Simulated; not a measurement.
**Mg_Ga (−1) in a 54-atom cell of GaN (F-43m)**

Wanted: the geometry of Mg_Ga at charge −1 in GaN (F-43m), and the states that it brings. We take a cell of 54 host atoms with 1 Ga taken out and 1 Mg put in.

Method: plane-wave PAW DFT, r2SCAN; relaxation of all atoms of a supercell at fixed charge in a uniform background; PAW set soft_1.

**1. The starting structure**

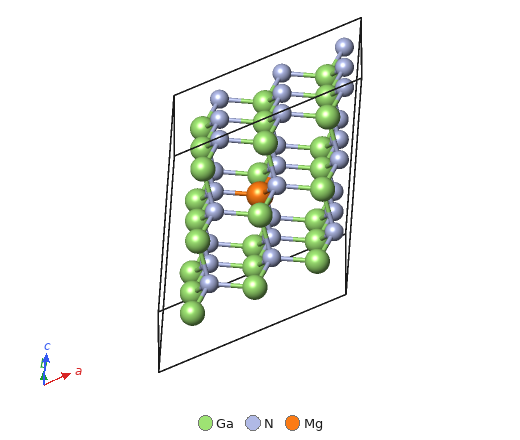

The cell as given, slightly off an axis (gallium green, nitrogen light blue, magnesium orange).

The cell holds 54 atoms: 26 Ga, 27 N and 1 Mg. Its edges and angles: a = 9.542 Å, b = 9.542 Å, c = 9.542 Å, α = 60.0°, β = 60.0°, γ = 60.0°. It derives from GaN (space group F-43m). Nearest the centre at fractional (0.333, 0.667, 0.667): Mg35 at 0.00 Å, N30 at 1.95 Å, N18 at 1.95 Å, N34 at 1.95 Å, N36 at 1.95 Å, Ga33 at 3.18 Å, Ga17 at 3.18 Å, Ga29 at 3.18 Å. The cell carries charge −1.

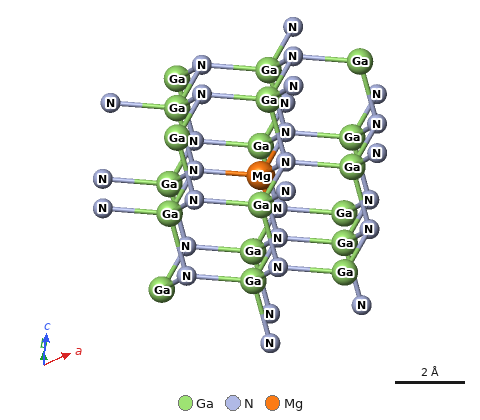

The atoms within 5 Å of the centre.

As a file:

```xyz
54
Lattice="0.0000 6.7473 6.7473 6.7473 0.0000 6.7473 6.7473 6.7473 0.0000" Properties=species:S:1:pos:R:3 pbc="T T T"
Ga    0.0000    0.0000    0.0000
N     1.1245    1.1245    1.1245
Ga    2.2491    2.2491    0.0000
N     3.3736    3.3736    1.1245
Ga    4.4982    4.4982    0.0000
N     5.6227    5.6227    1.1245
Ga    2.2491    0.0000    2.2491
N     3.3736    1.1245    3.3736
Ga    4.4982    2.2491    2.2491
N     5.6227    3.3736    3.3736
Ga    6.7473    4.4982    2.2491
N     7.8718    5.6227    3.3736
Ga    4.4982    0.0000    4.4982
N     5.6227    1.1245    5.6227
Ga    6.7473    2.2491    4.4982
N     7.8718    3.3736    5.6227
Ga    8.9964    4.4982    4.4982
N    10.1209    5.6227    5.6227
Ga    0.0000    2.2491    2.2491
N     1.1245    3.3736    3.3736
Ga    2.2491    4.4982    2.2491
N     3.3736    5.6227    3.3736
Ga    4.4982    6.7473    2.2491
N     5.6227    7.8718    3.3736
Ga    2.2491    2.2491    4.4982
N     3.3736    3.3736    5.6227
Ga    4.4982    4.4982    4.4982
N     5.6227    5.6227    5.6227
Ga    6.7473    6.7473    4.4982
N     7.8718    7.8718    5.6227
Ga    4.4982    2.2491    6.7473
N     5.6227    3.3736    7.8718
Ga    6.7473    4.4982    6.7473
N     7.8718    5.6227    7.8718
Mg    8.9964    6.7473    6.7473
N    10.1209    7.8718    7.8718
Ga    0.0000    4.4982    4.4982
N     1.1245    5.6227    5.6227
Ga    2.2491    6.7473    4.4982
N     3.3736    7.8718    5.6227
Ga    4.4982    8.9964    4.4982
N     5.6227   10.1209    5.6227
Ga    2.2491    4.4982    6.7473
N     3.3736    5.6227    7.8718
Ga    4.4982    6.7473    6.7473
N     5.6227    7.8718    7.8718
Ga    6.7473    8.9964    6.7473
N     7.8718   10.1209    7.8718
Ga    4.4982    4.4982    8.9964
N     5.6227    5.6227   10.1209
Ga    6.7473    6.7473    8.9964
N     7.8718    7.8718   10.1209
Ga    8.9964    8.9964    8.9964
N    10.1209   10.1209   10.1209
```

Known beforehand: the electronic dielectric constant, 6.00, and the static one, 10.56, computed on the host (DFPT, PBEsol, on the r2SCAN cell), and a cell off the functional's own equilibrium shifts the ionic part.

The cell's shortest repeat is 9.5 Å.

**2. Geometry, r2SCAN**

Each atom starts 0.05 Å or so off its site in a random direction: a symmetric start keeps its symmetry, and would miss off-centre moves and Jahn–Teller distortions. Forces are taken on a 2×2×2 shifted mesh. The cell holds 1 electron more than the neutral one, with a uniform background that keeps it neutral on the whole.

qm1.relax/input.yaml reads:

```yaml
crystal:
  lattice:
    - [0.0, 2.24909694, 2.24909694]
    - [2.24909694, 0.0, 2.24909694]
    - [2.24909694, 2.24909694, 0.0]
  atoms:
    - { symbol: Ga, position: [0.0, 0.0, 0.0] }
    - { symbol: "N", position: [0.25, 0.25, 0.25] }
  supercell: [3, 3, 3]
  defects: [{ substitution: { at: 34, symbol: Mg } }]
total_charge: -1
basis:
  ecutwfc: 500
  xc_grid: 2
hamiltonian:
  xc: r2scan
  pseudopotentials: { kind: paw, paw: { folder: soft_1 } }
kpoints:
  mp_grid: { grid: [2, 2, 2], shift: [0.5, 0.5, 0.5] }
scf:
  occupations: { method: fixed }
  max_iter: 80
output:
  forces: true
  charged_corrections:
    epsilon: 6.0
    static_epsilon: 10.56
    defect_position: [0.333333, 0.666667, 0.666667]
relax:
  f_tol: 0.02
  max_steps: 60
  random_displacement: { amplitude: 0.05, seed: 9600 }
checkpoint:
  write: "../qm1.relax.run"
  compress: false
  write_wavefunctions: false
  write_every: 100000
```

Started as:

```
dft run input.yaml --threads 8 --pin off --max-ram 18841MiB --backend cpu --events-out ev --progress --plain --runs-dir out
```

Numbers of over 12 decimals in the logs are rounded to 6 here.

The log of the run:

```text
[... repeated set-up lines and file paths are left out, and long positions are rounded to six places ...]
Engine: dft, aarch64-unknown-linux-gnu
Pseudopotentials: kind: paw
Pseudopotential: Ga, paw, valence charge 13, recommended cutoff 500 eV (meta_gga), soft_1/Ga.paw
Pseudopotential: N, paw, valence charge 5, recommended cutoff 500 eV (meta_gga), soft_1/N.paw
Pseudopotential: Mg, paw, valence charge 10, recommended cutoff 500 eV (meta_gga), soft_1/Mg.paw
Functional definition: r2SCAN
  parameter k0 = 0.174
  parameter k1 = 0.065
  parameter a1 = 4.9479
  exchange = r2scan_x(k0 = k0, k1 = k1, a1 = a1)
  correlation = r2scan_c
Crystal: 54 atoms, lattice volume = 614.353 Å³
Basis set: ecut = 500 eV, 15593 PW (Γ), exchange–correlation on 144×144×144 points (8 copies of the dense FFT grid, shifted against one another)
Bands: 296, of which v1, the nominal top of the filled ones, is band 242 counted from 1 (241 counted from 0)
Symmetry: 1 space group operations
k-points: 4 of 8 (time reversal used)
Non-local potential: Ga, projectors of the file, l = 0: 2, l = 1: 2, l = 2: 3, l = 3: 1
Non-local potential: N, projectors of the file, l = 0: 2, l = 1: 2, l = 2: 1
Non-local potential: Mg, projectors of the file, l = 0: 3, l = 1: 2, l = 2: 1
PAW form: soft (Blöchl's): semilocal exchange-correlation on the pseudo side does not see the compensation charge
PAW frozen core: Ga, regenerated for the run's functional (the file was generated under x = pbe(κ = 0.804, μ = 0.219515), c = pbe(β = 0.066725))
PAW frozen core: N, regenerated for the run's functional (the file was generated under x = pbe(κ = 0.804, μ = 0.219515), c = pbe(β = 0.066725))
PAW frozen core: Mg, regenerated for the run's functional (the file was generated under x = pbe(κ = 0.804, μ = 0.219515), c = pbe(β = 0.066725))
PAW one-centre angular grid: Ga, 590 points (default); XC on 160 Gauss nodes
PAW one-centre angular grid: N, 302 points (default); XC on 160 Gauss nodes
PAW one-centre angular grid: Mg, 302 points (default); XC on 224 Gauss nodes
Initial density: superposition of atomic densities (chi_scale 0.1, normalization cell, long waves kept (reshape's long-wave potential 0.06 eV rms))
Initial wavefunctions: pseudopotential atomic-orbital guess
Functional: x = r2scan, c = r2scan; τ floored in thin density (d = 2e-4 eV/Å³)
SCF iter   1: F=—  HF=-110897.939338 eV  |F-HF|=—  |Δ(HF+E_count)|=         —  Δρ=1.11e-1  dr2=6.78e1  dr2_τ=8.04e0  ethr=3.10e-3  ⟨swp⟩=4.0  Hψ=3142  notcnv=0  defer=196
preconditioner: auto → Resta (q_TF=auto, 2.622 Å⁻¹)  ε∞=4.4  [insulator: Δε(μ)=3.306 eV  Ē_g=17.608 eV  n_scr=168 (ndim 8)  ℏωp=32.7 eV  f_vac=0.000  ε∞_Penn≈4.4]
SCF iter   2: F=—  HF=-110884.644312 eV  |F-HF|=—  |Δ(HF+E_count)|=    1.33e1  Δρ=5.01e-2  dr2=9.13e0  dr2_τ=1.05e0  ethr=3.10e-3  ⟨swp⟩=3.0  Hψ=2272  notcnv=0  defer=204
SCF iter   3: F=—  HF=-110885.920482 eV  |F-HF|=—  |Δ(HF+E_count)|=    1.28e0  Δρ=1.79e-2  dr2=1.51e0  dr2_τ=1.02e-1  ethr=1.89e-3  ⟨swp⟩=3.0  Hψ=1955  notcnv=0  defer=202
SCF iter   4: F=—  HF=-110885.910398 eV  |F-HF|=—  |Δ(HF+E_count)|=   1.01e-2  Δρ=3.24e-3  dr2=5.95e-2  dr2_τ=4.31e-3  ethr=3.13e-4  ⟨swp⟩=2.0  Hψ=1358  notcnv=0  defer=206
SCF iter   5: F=—  HF=-110885.922016 eV  |F-HF|=—  |Δ(HF+E_count)|=   1.16e-2  Δρ=2.43e-3  dr2=1.80e-2  dr2_τ=5.93e-4  ethr=1.23e-5  ⟨swp⟩=2.0  Hψ=2184  notcnv=0  defer=208
SCF iter   6: F=—  HF=-110885.918689 eV  |F-HF|=—  |Δ(HF+E_count)|=   3.33e-3  Δρ=6.39e-4  dr2=2.23e-3  dr2_τ=6.23e-5  ethr=3.71e-6  ⟨swp⟩=2.0  Hψ=1939  notcnv=0  defer=208
SCF iter   7: F=—  HF=-110885.918706 eV  |F-HF|=—  |Δ(HF+E_count)|=   1.75e-5  Δρ=1.77e-4  dr2=1.96e-4  dr2_τ=2.57e-5  ethr=4.61e-7  ⟨swp⟩=2.0  Hψ=2111  notcnv=0  defer=205
SCF iter   8: F=-110885.918684 eV  HF=-110885.918674 eV  |F-HF|=1.00e-5  |Δ(HF+E_count)|=   3.24e-5  Δρ=4.67e-5  dr2=8.54e-6  dr2_τ=6.38e-7  ethr=2.07e-9  ⟨swp⟩=3.0  Hψ=4120  notcnv=0
SCF 1 converged in 8 iterations: F = -110885.918684 eV  dr2 = 8.54e-6
  greatest PAW one-centre occupation: 1.000 electrons in one spin orbital (limit 2), on the Mg atom at site 34 (counted from 0), in its partial waves of l = 0
relax step   1: F+E_penalty+E_count = -110885.91868396 eV  Δ(F+E_penalty+E_count) = +0.000e0 eV  max|allowed force component| = 2.596e0 eV/Å  Δτ_max = 0.0000 Å  (8 SCF iters, dr2 threshold 1.00e-5 eV, accepted)
[... the SCF cycles and remarks between the steps are left out from here to the last step ...]
relax step   2: F+E_penalty+E_count = -110887.21261500 eV  Δ(F+E_penalty+E_count) = -1.294e0 eV  max|allowed force component| = 1.264e0 eV/Å  Δτ_max = 0.0556 Å  (6 SCF iters, dr2 threshold 1.00e-4 eV, accepted)
relax step   3: F+E_penalty+E_count = -110887.66644914 eV  Δ(F+E_penalty+E_count) = -4.538e-1 eV  max|allowed force component| = 4.760e-2 eV/Å  Δτ_max = 0.0482 Å  (6 SCF iters, dr2 threshold 9.99e-5 eV, accepted)
relax step   4: F+E_penalty+E_count = -110887.66645510 eV  Δ(F+E_penalty+E_count) = -5.956e-6 eV  max|allowed force component| = 4.736e-2 eV/Å  Δτ_max = 0.0000 Å  (4 SCF iters, accepted)
SCF iter   1: F=—  HF=-110887.667059 eV  |F-HF|=—  |Δ(HF+E_count)|=         —  Δρ=3.09e-4  dr2=3.76e-4  dr2_τ=1.63e-3  ethr=9.96e-7  ⟨swp⟩=2.2  Hψ=2346  notcnv=0  defer=208
SCF iter   2: F=—  HF=-110887.667218 eV  |F-HF|=—  |Δ(HF+E_count)|=   1.58e-4  Δρ=1.66e-4  dr2=1.13e-4  dr2_τ=2.52e-6  ethr=7.76e-8  ⟨swp⟩=2.0  Hψ=2256  notcnv=0  defer=193
SCF iter   3: F=—  HF=-110887.667193 eV  |F-HF|=—  |Δ(HF+E_count)|=   2.48e-5  Δρ=3.22e-5  dr2=7.46e-6  dr2_τ=1.19e-6  ethr=2.33e-8  ⟨swp⟩=2.0  Hψ=1851  notcnv=0  defer=193
SCF iter   4: F=—  HF=-110887.667153 eV  |F-HF|=—  |Δ(HF+E_count)|=   4.02e-5  Δρ=1.41e-5  dr2=1.23e-6  dr2_τ=1.67e-7  ethr=1.54e-9  ⟨swp⟩=2.0  Hψ=1851  notcnv=0  defer=193
SCF iter   5: F=—  HF=-110887.667153 eV  |F-HF|=—  |Δ(HF+E_count)|=   7.00e-8  Δρ=4.45e-6  dr2=1.68e-7  dr2_τ=5.97e-9  ethr=2.53e-10  ⟨swp⟩=2.0  Hψ=1954  notcnv=0  defer=193
SCF iter   6: F=-110887.667153 eV  HF=-110887.667153 eV  |F-HF|=2.75e-8  |Δ(HF+E_count)|=   6.74e-9  Δρ=1.92e-6  dr2=2.02e-8  dr2_τ=1.85e-9  ethr=2.07e-11  ⟨swp⟩=4.0  Hψ=3992  notcnv=0
SCF 5 converged in 6 iterations: F = -110887.667153 eV  dr2 = 2.02e-8
relax step   5: F+E_penalty+E_count = -110887.66715256 eV  Δ(F+E_penalty+E_count) = -6.975e-4 eV  max|allowed force component| = 1.563e-3 eV/Å  Δτ_max = 0.0045 Å  (6 SCF iters, accepted)
NSCF: frozen V_eff on 4 k-points
the band table was solved once a step of the walk had ended and its energy, with any forces and stress, was formed, with the checks that follow a solve (4594 applications of the Hamiltonian). They found nothing against the state; [...]
iter 1 solved again at ethr=4.19e-12 eV; its pass at ethr=3.10e-3 eV (dr2=2.03e-8 eV) is discarded
SCF iter   1: F=—  HF=-110887.667153 eV  |F-HF|=—  |Δ(HF+E_count)|=         —  Δρ=1.92e-6  dr2=2.02e-8  dr2_τ=1.85e-9  ethr=4.19e-12  ⟨swp⟩=1.0  Hψ=3296  notcnv=0
SCF iter   2: F=-110887.667153 eV  HF=-110887.667153 eV  |F-HF|=5.09e-10  |Δ(HF+E_count)|=   8.93e-9  Δρ=7.02e-7  dr2=3.38e-9  dr2_τ=3.74e-10  ethr=4.18e-12  ⟨swp⟩=3.0  Hψ=3136  notcnv=0
SCF 6 converged in 2 iterations: F = -110887.667153 eV  dr2 = 3.38e-9
NSCF: frozen V_eff on 4 k-points
the band table was solved once a step of the walk had ended and its energy, with any forces and stress, was formed, with the checks that follow a solve (3568 applications of the Hamiltonian). They found nothing against the state; [...]
SCF converged after 2 iterations
Free energy (F): -110887.667153 eV
Harris-Foulkes:  -110887.667153 eV  (|F-HF|=5.09e-10)
Internal energy: -110887.667153 eV  (E = F + TS)
E sigma→0 (E₀):  -110887.667153 eV
Fermi energy:    9.358272 eV
--- Per-component energies (eV) ---
  E_band       = -729.686136
  E_kinetic    = 6472.590099
  E_local      = -38622.708110  (includes V_loc(G=0)·N_el)
  E_nonlocal   = -1148.287026
  E_hartree    = 23986.399916
  E_xc         = -3109.471008
  E_vxc        = -3779.227572  (∫ρ·V_xc dr)
  E_paw        = -56110.395402  (= ΣΔE_a)
  E_vpaw       = -11831.775441  (= ΣTr[D̂ρ^β])
  E_aug_tail   = 0.000455  (compensation charges beyond the density's cutoff)
  E_vtau       = 206.921826  (kinetic-family band-sum trace: ∫τ·v_τ [+ j·A + Jᵃ·Aᵃ] dr)
  E_ewald      = -42337.991920
  E_core_change = -17.804157  (= ΣΔE_core)
  E_smearing   = -0.000000  (= −TS)
  E_closure    = 0.000000  (closes the sum)
  E_deformation_potential = -17.990634  (in the stress; not in F)
  Σ components = -110887.667153   (vs F -110887.667153, Δ=0.00e0)
--- Forces (eV/Å), atoms counted from 1 ---
  atom   1  Ga    -0.00104561    -0.00003884    -0.00011870
  atom   2  N      0.00018680    -0.00025242    -0.00050094
  [... 14 atoms left out ...]
  atom  17  Ga     0.00100879     0.00093915     0.00107539
  atom  18  N      0.00143916    -0.00053356    -0.00111597
  [... 6 atoms left out ...]
  atom  25  Ga    -0.00099255    -0.00131028     0.00118367
  [... 3 atoms left out ...]
  atom  29  Ga     0.00126158     0.00108289     0.00096993
  atom  30  N     -0.00010850     0.00100036    -0.00093611
  [... 2 atoms left out ...]
  atom  33  Ga     0.00119995     0.00113443     0.00082711
  atom  34  N     -0.00031518    -0.00065698     0.00047765
  atom  35  Mg    -0.00154857     0.00010671    -0.00063436
  atom  36  N      0.00112876     0.00078850     0.00050163
  [... 10 atoms left out ...]
  atom  47  Ga     0.00129001    -0.00099844    -0.00139164
  [... 7 atoms left out ...]
  max |Σ_I F_I| component: 1.01e-2 eV/Å
--- Charged-cell corrections in eV (Makov–Payne, q = -1.000 e, ε = 10.560) ---
  F (periodic)     = -110887.667153  (uncorrected; the corrections below are reported, never added to it)
  E_corr1          = +0.231646  (monopole, q²α_M/2εL)
  F Makov-Payne    = -110887.435507  (F + E_corr1; no measured alignment; for a localised charge, not one spread in a band: unchecked)
  no potential alignment in this run, which stands beside a crystal: run the host's input off dft write-host-input, and read the two finished runs by dft place-levels (neither reads a slab, a wire or a sheet, whose cell leaves a vacuum)
--- Band table (eV) ---
  k-point 0: bands = ["-65.8318", "-30.9506", "-30.9505", "-30.9504", [... 288 left out ...] "18.8223", "18.9172", "19.6708", "20.0474"]
  k-point 1: bands = ["-65.8318", "-30.9506", "-30.9505", "-30.9504", [... 288 left out ...] "18.4059", "19.0376", "19.2376", "19.5250"]
  [... further k-points left out ...]
--- Relaxed structure (5 steps of the walk, 5 accepted, 0 SCFs on fresh bases) ---
  F+E_penalty+E_count = -110887.66715256 eV   max|allowed force component| = 1.563e-3 eV/Å
  atoms:
    - { symbol: Ga, position: [0.001138, 0.000100, -0.001012] }
    - { symbol: N, position: [0.084084, 0.083860, 0.082749] }
    [... 14 atoms left out ...]
    - { symbol: Ga, position: [0.000433, 0.668438, 0.667326] }
    - { symbol: N, position: [0.074588, 0.753701, 0.752581] }
    [... 6 atoms left out ...]
    - { symbol: Ga, position: [0.335262, 0.333617, -0.002765] }
    [... 3 atoms left out ...]
    - { symbol: Ga, position: [0.335261, 0.333615, 0.667323] }
    - { symbol: N, position: [0.420521, 0.407775, 0.752578] }
    [... 2 atoms left out ...]
    - { symbol: Ga, position: [0.335264, 0.668439, 0.332501] }
    - { symbol: N, position: [0.420521, 0.753695, 0.406662] }
    - { symbol: Mg, position: [0.334007, 0.667210, 0.666099] }
    - { symbol: N, position: [0.420514, 0.753692, 0.752573] }
    [... 10 atoms left out ...]
    - { symbol: Ga, position: [0.665175, 0.333621, 0.667318] }
    [... 7 atoms left out ...]
```

The job ended after 2 min (8 threads of Arm Neoverse V2, shared host; peak memory 4.8 GiB).

Relaxation path:

| step | energy less that of the first step (eV) | largest force component (eV/Å) |
| --- | --- | --- |
| 1 | 0.0000 | 2.5956 |
| 2 | -1.2939 | 1.2642 |
| 3 | -1.7478 | 0.0476 |
| 4 | -1.7478 | 0.0474 |
| 5 | -1.7485 | 0.0016 |

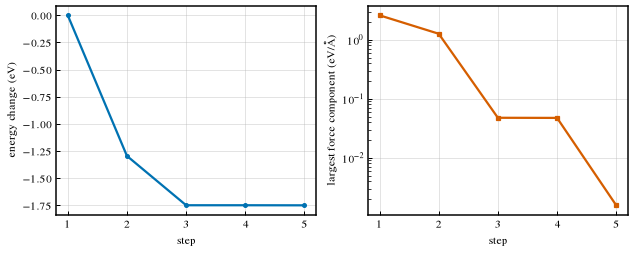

Energy and largest force along the relaxation.

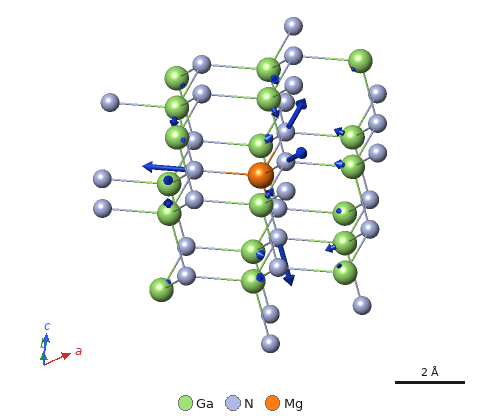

Displacements in the relaxation from the typed sites near the centre, exaggerated, the mean shift taken out; the longest in the cell stands for 0.07 Å.

The atoms that moved most (Å, from the sites as typed, ahead of the random displacement, the mean shift of all atoms taken out):

| atom | dx | dy | dz | length |
| --- | --- | --- | --- | --- |
| N18 | 0.043 | -0.042 | -0.042 | 0.074 |
| N36 | 0.042 | 0.042 | 0.042 | 0.074 |
| N30 | -0.042 | 0.043 | -0.042 | 0.074 |
| N34 | -0.042 | -0.042 | 0.043 | 0.074 |
| Ga31 | -0.007 | -0.007 | 0.017 | 0.019 |
| Ga33 | 0.007 | 0.007 | 0.017 | 0.019 |
| Ga25 | -0.017 | -0.007 | 0.007 | 0.019 |
| Ga23 | -0.007 | 0.017 | -0.007 | 0.019 |

The largest force component ends at 0.0016 eV/Å, within the tolerance of 0.02 eV/Å. The energy fell by 1.75 eV, counted from the randomly displaced start.

Neighbours of Mg35 at the end:

| atom | distance (Å) |
| --- | --- |
| N18 | 2.021 |
| N30 | 2.021 |
| N34 | 2.021 |
| N36 | 2.022 |
| Ga17 | 3.171 |
| Ga33 | 3.171 |
| Ga13 | 3.171 |
| Ga29 | 3.171 |
| Ga5 | 3.171 |
| Ga25 | 3.172 |
| Ga31 | 3.172 |
| Ga21 | 3.172 |
| Ga23 | 3.172 |
| Ga47 | 3.172 |
| Ga51 | 3.172 |
| Ga53 | 3.172 |

**3. What came out**

| Property | Result |
| --- | --- |
| charge | −1 |
| total moment | none, the run has no spin polarisation |
| energy gained in the first finished relaxation of this state as set up | 1.75 eV, from the randomly displaced start |
| largest displacement from the ideal sites | 0.07 Å |
| neighbours of Mg35 | N 2.02, N 2.02, N 2.02, N 2.02, Ga 3.17, Ga 3.17, Ga 3.17, Ga 3.17, Ga 3.17, Ga 3.17, Ga 3.17, Ga 3.17, Ga 3.17, Ga 3.17 Å |
| move of Mg35 off its site | 0.00 Å |

At charge −1 the cell relaxes by 1.75 eV from its start (a figure that depends in part on that start) in its first finished relaxation; after the last one (r2SCAN) atoms stand up to 0.07 Å from the ideal sites. The energy fell by 1.748 eV from the randomly displaced start; against the sites as typed, N18 ends farthest off, by 0.07 Å, once the mean shift is taken out. The character of the states at the filling edge was not obtained, because no run with that analysis finished for this charge. What this leaves open: r2SCAN makes the gap too small and tends to spread out bound carriers.

[Logs are printed without paths, hosts, clocks, repeated set-up lines and the standing remarks that a program may print on its own settings, such as how far it seeks lower states.]

[Hosts, paths, dates, database ids (printed as entryN), source tags and the programs' standing remarks are cut or masked in the printed files.]

[A defect's name tells the site on which it was built; relaxed atoms can leave that site.]

[For some hosts the program warned that the k-mesh of the response run may be too coarse for force constants and the static dielectric constant; such warnings are not shown here.]
